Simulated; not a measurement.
# AsH5OSi (SMILES O[AsH][SiH3]): what the fields show

The calculation's input:

```
crystal:
  periodic: [false, false, false]
  atoms:
    - { symbol: O, position_ang: [-1.3278, 0.1353, -1.2525] }
    - { symbol: As, position_ang: [-0.5978, 1.1596, 0.0777] }
    - { symbol: Si, position_ang: [0.5707, -0.673, 0.8233] }
    - { symbol: H, position_ang: [-1.7706, 0.8617, -1.8257] }
    - { symbol: H, position_ang: [0.584, 1.6102, -0.864] }
    - { symbol: H, position_ang: [1.6482, -0.2108, 1.7683] }
    - { symbol: H, position_ang: [1.2534, -1.3557, -0.3023] }
    - { symbol: H, position_ang: [-0.2681, -1.5844, 1.5194] }
basis:
  gaussian: { orbitals: def2-SVP }
hamiltonian:
  xc: pbe
  dispersion: d4
relax:
  f_tol: 0.015
  max_steps: 40
output:
  orbitals: {}
```

Run with:

```sh
dft run input.yaml --threads 1 --pin off --max-ram 2048MiB --backend cpu --events-out ev --progress --plain --runs-dir out
```

The fields are those of the relaxed geometry.

Method: RKS PBE-D4/def2-SVP.

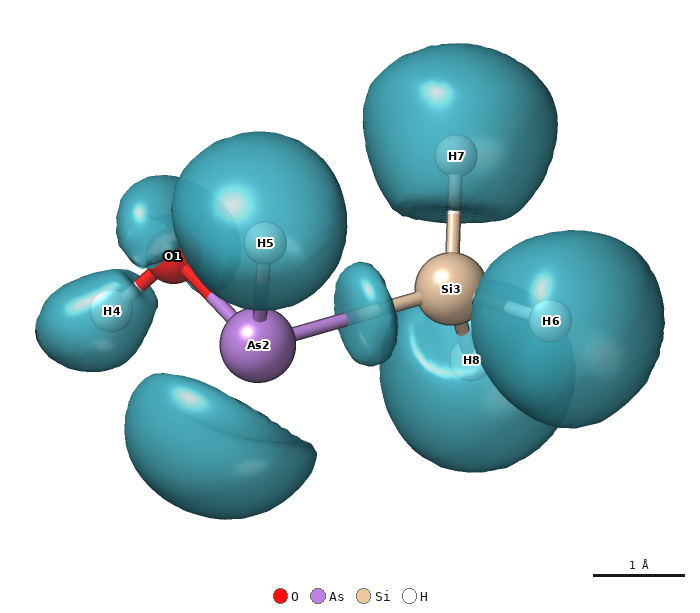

Figure 1. Isosurface of the ELF at 0.85 (cyan), seen from one side. Core shells and regions of very low density are left out.

**What do the ELF domains correspond to?**

At this value the surface marks out one region between bonded As–Si atoms (shared pairs), five regions around hydrogen nuclei, one lobe on As, pointing away from the bonds (lone pairs) and one lobe on O, pointing away from the bonds (lone pairs, which may merge into one lobe). Along the contacts the grid gives the following. As–O (1.85 Å): the ELF peaks at about 0.80 between the atoms, as expected for a shared but strongly polarised pair. Si–As (2.40 Å): the ELF peaks at about 0.95 between the atoms: localised, covalent bonding.

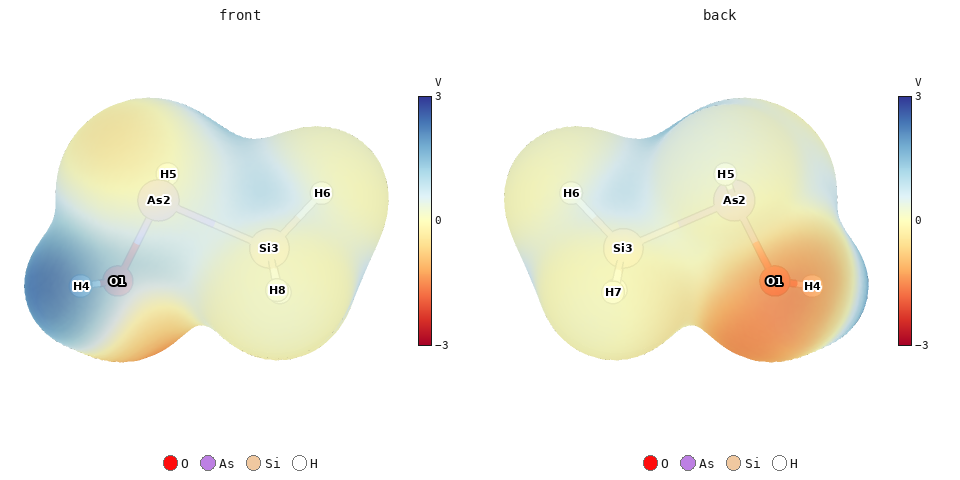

Figure 2. The molecular electrostatic potential painted on the density surface at 0.002 e/bohr³, seen from the front and from behind; red is negative and blue positive.

**Describe the electrostatic potential map.**

The most negative region (about −1.5 V) lies over O1, the most positive (about +2.3 V) over H4. O1 is a likely acceptor of a hydrogen bond.

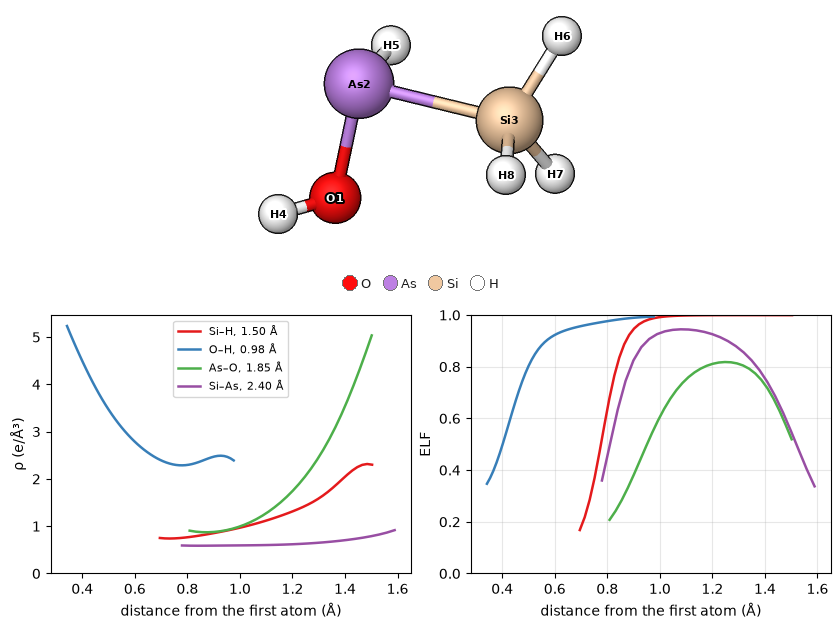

Figure 3. Electron density and ELF along straight lines between neighbouring atoms. The curves leave out the atomic cores. The structure is drawn too.

**Compare the contacts.**

Si–H (1.50 Å): ρ is about 0.74 e/Å³ halfway; the ELF climbs to about 1 towards the hydrogen, as it does in any bond to H.
O–H (0.98 Å): the density is about 3.6 e/Å³ at the midpoint; the ELF climbs to about 1 towards the hydrogen: a covalent bond by its length.
As–O (1.85 Å): ρ is about 0.89 e/Å³ halfway; the ELF peaks at about 0.80 between the atoms (a polar covalent bond).
Si–As (2.40 Å): ρ at the midpoint is about 0.62 e/Å³; the ELF peaks at about 0.95 between the atoms, as expected for a covalent bond.

Run time: the PBE-D4/def2-SVP relaxation behind this (8 atoms in its input) took 31 s of wall time on one thread (processor not recorded). The program was a development build.
